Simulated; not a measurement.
# Where in k electrons pass: Al(110) / three layers of Pd(110) / Al(110)

Electrons pass Al(110) / three layers of Pd(110) / Al(110) along the stacking direction (PBE). Each point is one wave vector in the plane, which is kept on the way through; one spin is counted, at 0.01 eV from the Fermi level. The mesh has 26 × 18 points. All parts share one lattice in the plane, so those that would have another are stretched or squeezed there. The atoms stand where they were built, without relaxation.

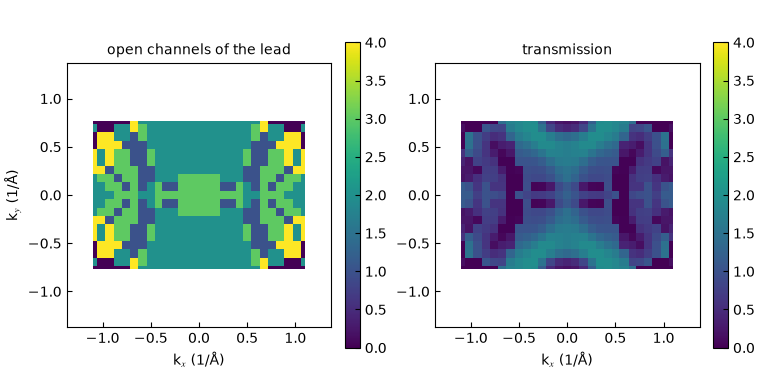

Averaged over the zone the lead offers 2.19 channels a cell and 0.89 passes, 41 %. Over 4 % of the zone the lead has no channel at this energy, so nothing can pass there.

Values given without a source come from calculations.

Run time: 3.5 min on 4 threads of Intel Xeon Platinum 8559C (Emerald Rapids), shared host (SCF and transmission, PBE, Al13Pd3, 16 atoms, k-mesh 13×9×2, cutoff 420 eV).
